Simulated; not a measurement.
# Calculations on BH$_{3}$OF

Part 1: Relaxation

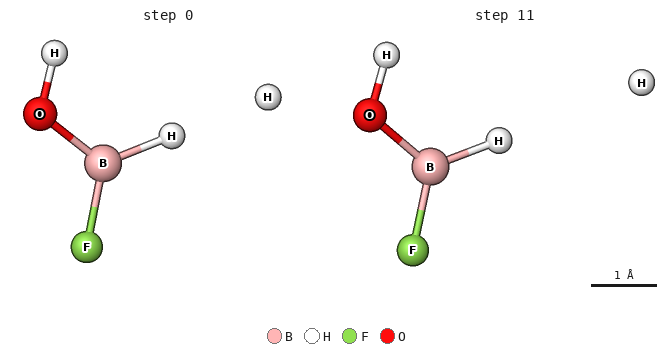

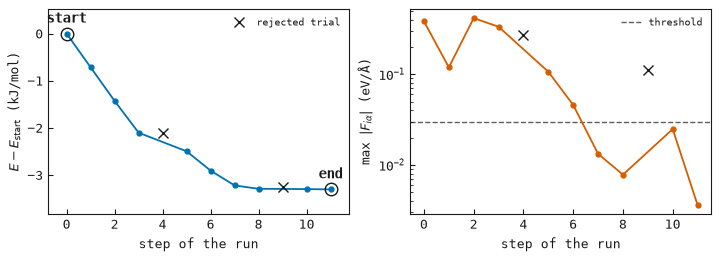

First and last geometry of a relaxation of BH3OF (multiplicity 2), with the history of the run. Style: ball-and-stick. Shown at a tilt.

The run was meant to prepare an end point of a later path (reaction) calculation, from a guessed geometry; whether the relaxed structure still is that end point isn't judged here.

Theory: UKS B3LYP-D4/def2-SVP. Set-up: collinear spin; force threshold 0.03 eV/Å; at most 50 steps.

### Read the history and describe the run.

It converged. An H atom moves most after the best rigid fit: 0.67 Å. Largest moves by element: H 0.67 Å, F 0.19 Å, B 0.15 Å, O 0.12 Å. Among the contacts that change: B–H 1.201 → 1.209 Å. The energy falls by 3.30 kJ/mol in 9 accepted moves (11 points after the start). Largest force component: 0.38 eV/Å at the start, 0.0036 eV/Å at the end. The line search rejected the trial steps at points 4, 9 of the run, counted from 0. The forces were under the threshold at step 7 (counted from 0), but the run went on from there. Cost: 26 s on 1 thread of Arm Neoverse V1 (shared host), peak memory 0.14 GiB.

```csv
step,"E − E(0), kJ/mol","largest force component, eV/Å",note
0,0.00,0.3844,
1,-0.71,0.1193,
2,-1.43,0.4177,
3,-2.10,0.3352,
4,-2.10,0.2736,rejected
5,-2.49,0.1067,
6,-2.90,0.0458,
7,-3.22,0.0132,
8,-3.29,0.0078,
9,-3.25,0.1116,rejected
10,-3.30,0.0249,
11,-3.30,0.0036,
```

Part 2: Relaxation

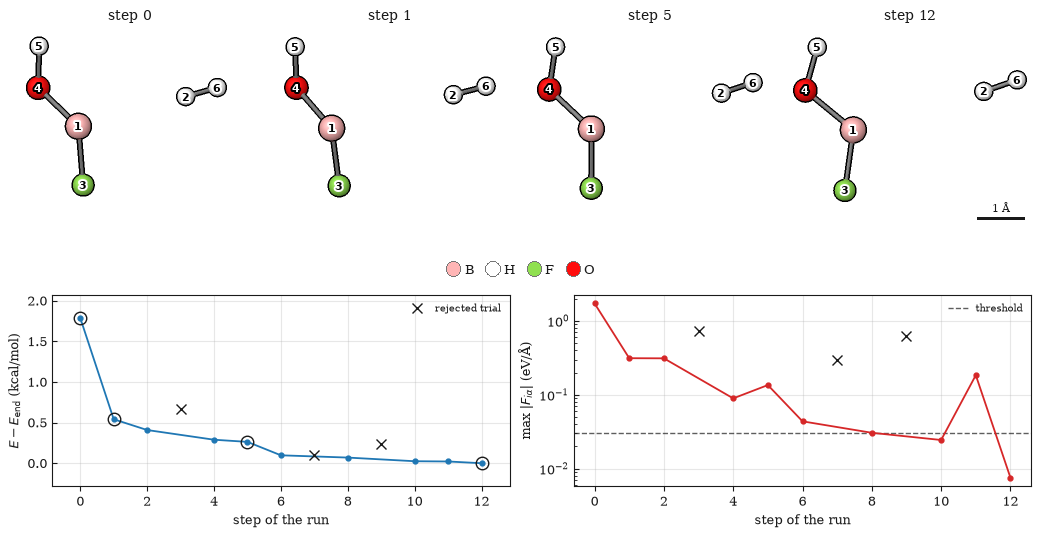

Frames of a relaxation of BH3OF (multiplicity 2), marked on the history of the run. The picture is a ball-and-stick view, seen face on.

The run was meant to prepare an end point of a later path (reaction) calculation, from a guessed geometry; whether the relaxed structure still is that end point isn't judged here.

Level of theory: UKS B3LYP-D4/def2-SVP. Settings: collinear spin; force threshold 0.03 eV/Å; at most 50 steps.

**What happens along the run?**

H6 moves most after the best rigid fit: 0.49 Å. Largest moves by element: H 0.49 Å, F 0.41 Å, O 0.35 Å, B 0.31 Å. Among the contacts that change: H2–H6 0.720 → 0.763 Å. Over 9 accepted moves (12 points after the start) the energy falls by 1.79 kcal/mol. Largest force component: 1.7 eV/Å at the start, 0.0075 eV/Å at the end. The line search rejected the trial steps at points 3, 7, 9 of the run, counted from 0. The forces were under the threshold at step 10 (counted from 0), but the run went on from there. From step 0 to 1: H6 moves most (0.19 Å), energy −1.25 kcal/mol. From step 1 to 5: H and F and O atoms move most (0.18 Å), energy −0.28 kcal/mol. From step 5 to 12: B and H atoms move most (0.21 Å), energy −0.26 kcal/mol.

```csv
step,"E − E(0), kcal/mol","largest force component, eV/Å",note
0,0.00,1.7233,
1,-1.25,0.3131,
2,-1.38,0.3118,
3,-1.13,0.7253,rejected
4,-1.50,0.0895,
5,-1.52,0.1355,
6,-1.69,0.0438,
7,-1.68,0.2972,rejected
8,-1.72,0.0306,
9,-1.55,0.6292,rejected
10,-1.76,0.0245,
11,-1.77,0.1845,
12,-1.79,0.0075,
```

Limits of the set-up: the start holds two separate molecules, 2.4 Å apart at their closest, whose relative position is a soft coordinate.

Part 3: Path

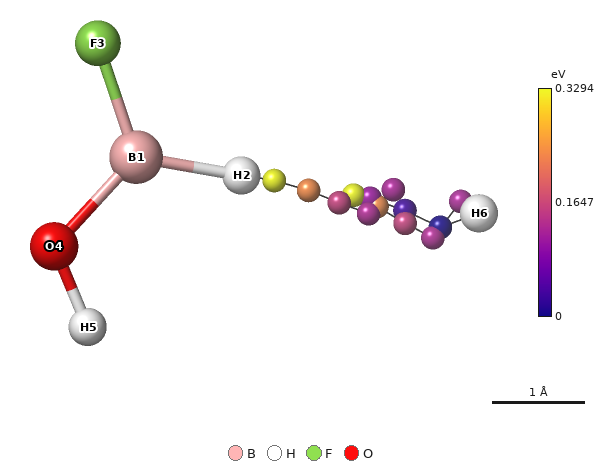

A search for the minimum-energy path of BH3OF (multiplicity 2), made up at the start of BH2OF and H by the nudged elastic band. Images are numbered from 0 (start) to 8 (end). The start is drawn whole; smaller spheres mark the moving atoms (H) in the later images, joined by lines and coloured by the energy of the image relative to the start. The picture is a ball-and-stick view, seen at a tilt.

The calculation used UKS B3LYP-D4/def2-SVP. Set-up: 7 movable images; climbing image; force threshold 0.05 eV/Å; iteration limit 60; starting path through a guess of the saddle point.

Describe the path and its energy.

Answer. A hydrogen atom shifts from one atom to another. Breaking: B1–H2 (1.21 → 1.60 at the top → 2.94 Å). Forming: H2–H6 (2.66 → 0.91 at the top → 0.76 Å). The energy climbs by 0.33 eV to image 4 and then falls by 0.20 eV, so the end point sits at +0.12 eV. The band converged in 14 iterations, with a climbing image at the top. At the top, the vibrational analysis gives one imaginary mode (724i cm⁻¹), as a transition state must have.

Limits of the set-up: the start holds two separate molecules, 2.7 Å apart at their closest, whose relative position is a soft coordinate.

Cost: 3.3 min on 1 thread of Arm Neoverse V1, on a shared host, peak memory 0.12 GiB.
